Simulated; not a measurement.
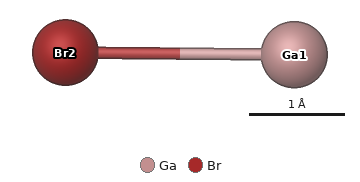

Fig. 1: The input geometry (ball-and-stick view, seen at a tilt; atoms are numbered from 1 in the order of the input). Sticks mark near contacts. Bond lengths as drawn: Br–Ga 2.41 Å.

**Single-point calculation, with input and output: GaBr (charge +1)**

System: GaBr, charge +1, multiplicity 2.
Method: HF/6-31G*, UHF.

The geometry was optimised with HF/6-31G*.

**The input**
```yaml
crystal:
  periodic: [false, false, false]
  atoms:
    - symbol: Ga
      position_ang: [-0.000000, 0.000000, -0.003513]
    - symbol: Br
      position_ang: [0.000000, -0.000000, 2.405463]
basis:
  gaussian: {orbitals: "6-31G*"}
total_charge: 1
magnetization: {spin_polarized: true, initial_magnetization: 1}
hamiltonian: {xc: hf}
```

Hardware: 1 thread of Arm Neoverse V2, 24 GiB of memory available, shared host.

Launched with:
```bash
dft run input.yaml --threads 1 --pin off --max-ram 3480MiB --events-out events.jsonl --progress --plain --runs-dir runs
```

**What the program printed**
```
Functional definition: HF
  name "HF"
  exchange = exact_x
  correlation = 0
642 factors; integrals over basis functions are off by at most 7.5e-4 eV
mean field evaluation 1: about -122307.3789 eV, gradient 1.9e1 eV
mean field evaluation 2: about -122307.3890 eV, gradient 1.9e1 eV
mean field evaluation 4: about -122310.4411 eV, gradient 2.4e0 eV
mean field evaluation 8: about -122310.5654 eV, gradient 2.2e-1 eV
mean field evaluation 16: about -122308.2131 eV, gradient 1.2e1 eV
mean field evaluation 32: about -122309.7904 eV, gradient 1.3e0 eV
mean field evaluation 64: about -122310.0342 eV, gradient 1.5e0 eV
mean field -122310.56780012 eV, -4494.8304615738 hartree, gradient 2.1e-5 eV, S^2 0.798047; 3 other end points of the search recorded, 0 dependent functions left out
reference -122310.56780012 eV, -4494.8304615738 hartree; 33, 32 occupied and 37, 38 virtual orbitals, 642 factors
Total energy: -122310.56780012 eV, -4494.8304615738 hartree
```

**Results in brief**

```tsv
quantity	value
outcome	converged
total energy	−4494.830462 hartree
basis functions	70
⟨S²⟩	0.798
SCF solution under orbital rotations	stable
wall time	3.9 s
peak memory	0.14 GiB
```
